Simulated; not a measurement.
```xyz
13
charge 1, multiplicity 2
C    -2.0071    0.7638   -0.1084
O    -1.3885    1.9299   -0.4431
H    -0.5238    1.9647   -0.0065
C    -1.4631   -0.1519    0.7950
C    -2.1476   -1.3295    1.0884
C    -3.3743   -1.6031    0.4896
C    -3.9144   -0.6839   -0.4091
C    -3.2370    0.4930   -0.7096
H    -0.5107    0.0567    1.2643
H    -1.7151   -2.0321    1.7878
H    -3.9025   -2.5174    0.7198
H    -4.8671   -0.8823   -0.8811
H    -3.6432    1.2134   -1.4058
```

Geometry: a fixed input geometry, not necessarily a minimum.

Work out the structure from the coordinates.

It has 13 atoms: 6 carbon, 6 hydrogen and 1 oxygen (C₆H₆O⁺). It is an open-shell species. All atoms lie on one plane. Coordination: 6 C trigonal planar; 1 O bent.

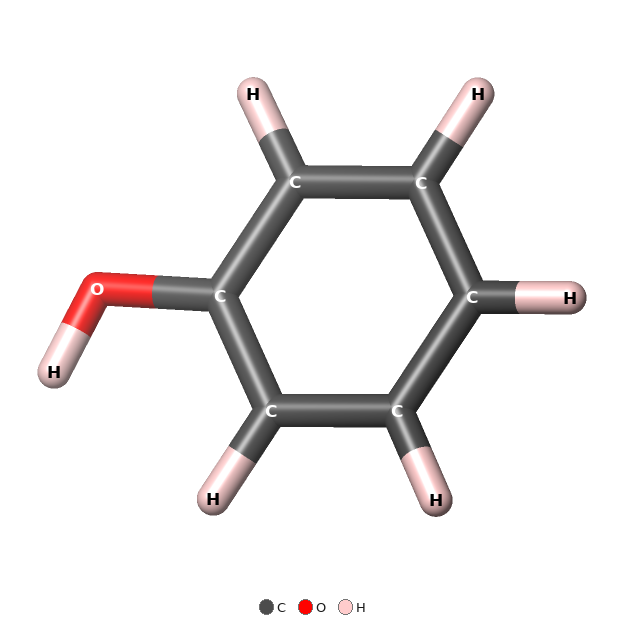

(Drawn from a calculation with the program.)
